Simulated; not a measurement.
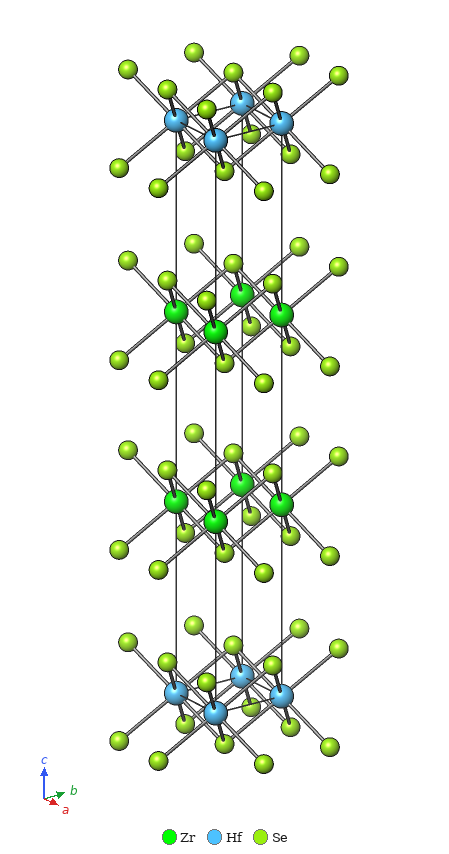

This ball-and-stick model is shown slightly off an axis. One conventional unit cell is outlined, and atoms on its boundary appear in each equivalent place. A few atoms beyond the faces are included.

HfZr₂Se₆, space group P-3m1 (No. 164), a = 3.790 Å, b = 3.790 Å, c = 20.816 Å, α = 90.00°, β = 90.00°, γ = 120.00°. The cell started as a structure type filled with these elements by a generator (whether the compound takes this form wasn't checked). Earlier steps of the study, as a rule a relaxation of our own, may have changed the cell and positions, so they can lie some per cent off the listed ones. It went into a calculation with the program.

This one geometry was computed with an electronic-structure code (DFT, plane waves, PAW) at three levels of theory: PBE, r2SCAN and PBEsol.

> Which level gives the highest pressure at this volume, and what does that say about its equilibrium volume?

Highest: PBE (0.0 GPa), which points to the largest equilibrium volume. Lowest, with the smallest volume: PBEsol (-2.6 GPa). Levels within 0.5 GPa of each other can't be told apart.

> How does the band gap change with the level of theory?

PBEsol: a gap of 0.36 eV, indirect; PBE: a gap of 0.42 eV, indirect; r2SCAN: a gap of 0.73 eV, indirect.

> Collect the results in a table.

| level | cutoff (eV) | k-mesh of the run's cell | gap (eV) | pressure (GPa) |
| --- | --- | --- | --- | --- |
| PBE | 420 | 12×12×2 | 0.42 | 0.0 |
| r2SCAN | 500 | 12×12×2 | 0.73 | -0.7 |
| PBEsol | 420 | 12×12×2 | 0.36 | -2.6 |

Gaps are taken on the k-mesh, the band path or extra points of each run.

Wall-clock times with 9 atoms in the input: PBE single point, 85 s; PBEsol single point, 1.9 min; r2SCAN single point, 2.7 min. They ran on 4 threads of Intel Xeon Platinum 8259CL (Skylake/Cascade Lake). Launch command: `dft run input.yaml --threads 4 --pin off --max-ram 8192MiB --backend cpu --events-out ev --progress --plain --runs-dir out`. Each time covers all that its run computed. The hosts were shared, and the program was a development build.
